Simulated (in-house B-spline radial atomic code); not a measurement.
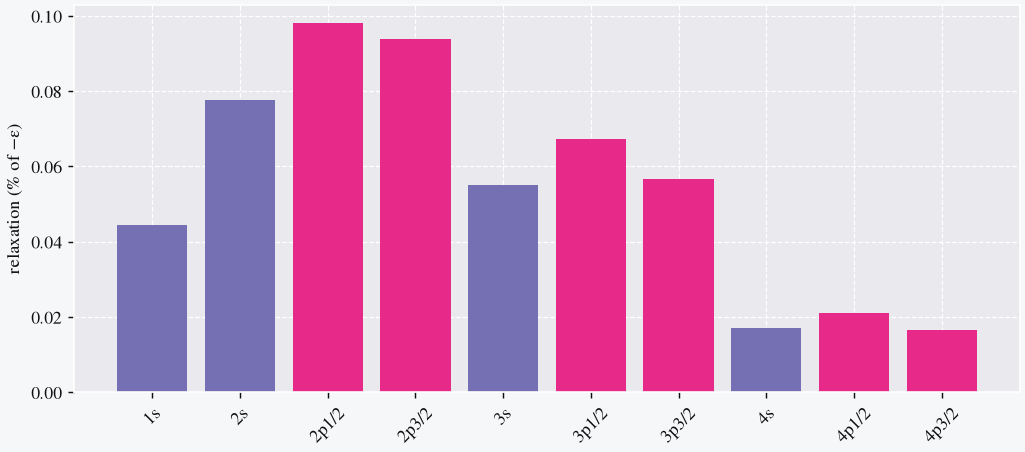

The Bh⁶⁹⁺ ion in the configuration [Kr] 4d2 (open shells shared over both j by 2j + 1). The calculation used an in-house B-spline radial code at this level: Dirac-Hartree-Fock, average of configuration, Fermi nucleus, basis-set limit. One electron is taken from each of the shells shown in turn, and the ion is relaxed; bars are coloured by l. The plot shows the relaxation energy, Koopmans' value −ε less the difference of self-consistent energies, as a share of −ε.

**Which hole relaxes most as a share of −ε, and what are the binding energies?**

Among the shells shown the largest bar is that of 2p1/2. 1s: −ε = 174.7 keV, relaxed 174.6 keV, relaxation 77.4 eV (0.044 %); 2s: −ε = 38.46 keV, relaxed 38.43 keV, relaxation 29.9 eV (0.078 %); 2p1/2: −ε = 37.44 keV, relaxed 37.40 keV, relaxation 36.7 eV (0.098 %); 2p3/2: −ε = 29.03 keV, relaxed 29.00 keV, relaxation 27.3 eV (0.094 %); 3s: −ε = 13.34 keV, relaxed 13.33 keV, relaxation 7.35 eV (0.055 %); 3p1/2: −ε = 12.88 keV, relaxed 12.87 keV, relaxation 8.66 eV (0.067 %); 3p3/2: −ε = 10.79 keV, relaxed 10.78 keV, relaxation 6.10 eV (0.057 %); 4s: −ε = 6313 eV, relaxed 6312 eV, relaxation 1.08 eV (0.017 %).

Timing: 11 timed runs behind this needed 0.39 to 0.56 s of wall time each (median 0.39 s), on one thread (processor not recorded).
